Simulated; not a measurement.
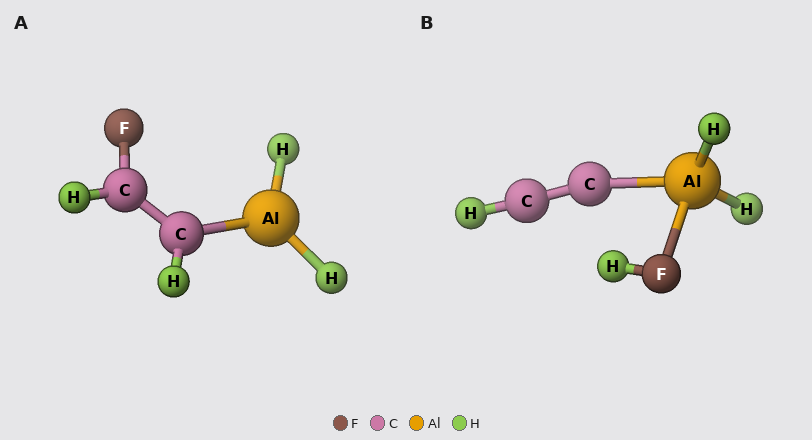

2 stationary structures of one formula. Geometries: PBE0-D4/def2-TZVP. Electronic energies: PBE0-D4/def2-TZVP, without zero-point energy. No frequency run is at hand to confirm each as a minimum. Each is one conformer, not always the lowest.

**Which structure is the most stable?**

A is lowest (Cs); B lies 0.525 eV above it (Cs).

Of two timed runs behind this (inputs of 8 atoms), the shorter took 32 s of wall time and the longer 33 s, on 2 threads of Arm Neoverse V1. The hosts were shared, and the program was a development build.
